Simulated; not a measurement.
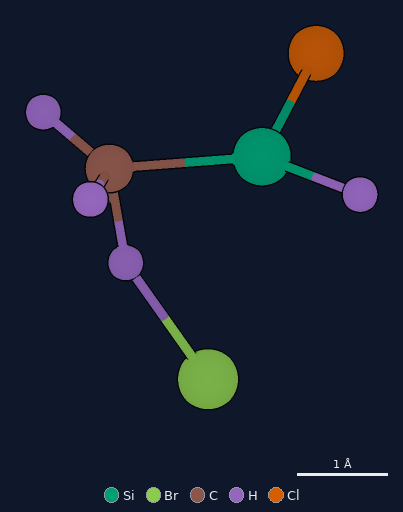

This is the input geometry for a relaxation of CH4BrClSi (started from a transition state, displaced along its imaginary mode). A ball-and-stick model, seen at a tilt.

All numbers below come from RKS PBE0-D4/def2-TZVP.

Input
```yaml
crystal:
  periodic: [false, false, false]
  atoms:
    - {symbol: Si, position_ang: [-0.769423, 0.185446, 0.429566]}
    - {symbol: Br, position_ang: [-0.529804, -1.481778, -1.904438]}
    - {symbol: C, position_ang: [0.965232, 0.407226, 0.120612]}
    - {symbol: H, position_ang: [0.612379, -0.409879, -0.817163]}
    - {symbol: H, position_ang: [-1.795068, 1.114753, -0.028494]}
    - {symbol: Cl, position_ang: [-1.445494, -1.098401, 1.818593]}
    - {symbol: H, position_ang: [1.261859, 1.328988, -0.371137]}
    - {symbol: H, position_ang: [1.700420, -0.046354, 0.752562]}
basis:
  gaussian: {orbitals: def2-TZVP}
hamiltonian: {xc: pbe0, dispersion: d4}
relax: {f_tol: 0.005, max_steps: 200}
```

Launched with:
```bash
dft run in.yaml --threads 4 --pin off --events-out ev --progress --plain --max-ram 9574MiB
```

Question: What does the optimiser find from here?

Answer: The energy falls by 266.2 kJ/mol in 14 accepted moves (15 points after the start). The largest force component goes from 1.8 to 0.0019 eV/Å. The line search rejected the trial step at point 9 of the run, counted from 0. The largest move after the best rigid fit is that of H4, 1.25 Å. Largest moves by element: H 1.25 Å, Br 0.93 Å, Si 0.50 Å, Cl 0.38 Å, C 0.16 Å. Some distances before and after: Br2–H4 1.907 → 3.483 Å, Si1–Br2 2.878 → 2.216 Å, Si1–H4 1.954 → 2.453 Å, C3–H4 1.293 → 1.092 Å. New bonds form, among them: Si1–Br2 (2.88 → 2.22 Å). Among the angles between lasting bonds that change: Si1–C3–H4 77.3° → 110.5°, C3–Si1–Cl6 121.9° → 109.8°, Si1–C3–H8 121.0° → 109.9°.

History of the run:

| step | E − E(0), kJ/mol | largest force component, eV/Å | note |
| --- | --- | --- | --- |
| 0 | 0.00 | 1.8000 |  |
| 1 | -92.98 | 1.9331 |  |
| 2 | -180.51 | 1.7690 |  |
| 3 | -225.79 | 1.0901 |  |
| 4 | -248.96 | 0.5683 |  |
| 5 | -258.84 | 0.2918 |  |
| 6 | -260.02 | 0.1698 |  |
| 7 | -261.75 | 0.1530 |  |
| 8 | -262.72 | 0.2962 |  |
| 9 | -259.81 | 0.9769 | rejected |
| 10 | -264.33 | 0.1235 |  |
| 11 | -265.37 | 0.0577 |  |
| 12 | -265.53 | 0.3283 |  |
| 13 | -266.23 | 0.0080 |  |
| 14 | -266.23 | 0.0014 |  |
| 15 | -266.24 | 0.0019 |  |

The structure at the end:

```xyz
8

Si   -0.8115   -0.0770    0.0109
Br   -1.3528   -1.0396   -1.9107
C     1.0028    0.2750    0.0456
H     1.5729   -0.6497   -0.0610
H    -1.6493    1.1328    0.1435
Cl   -1.3044   -1.3357    1.5511
H     1.2695    0.9474   -0.7730
H     1.2730    0.7467    0.9936
```

The end point in the same view:

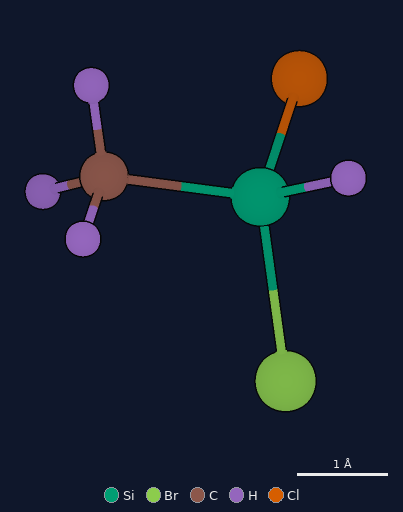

Cost: a run of the PBE0-D4/def2-TZVP calculation behind this (8 atoms in its input) took 46 s of wall time on 4 threads of Intel Xeon Platinum 8488C. The host was shared, and the program was a development build.
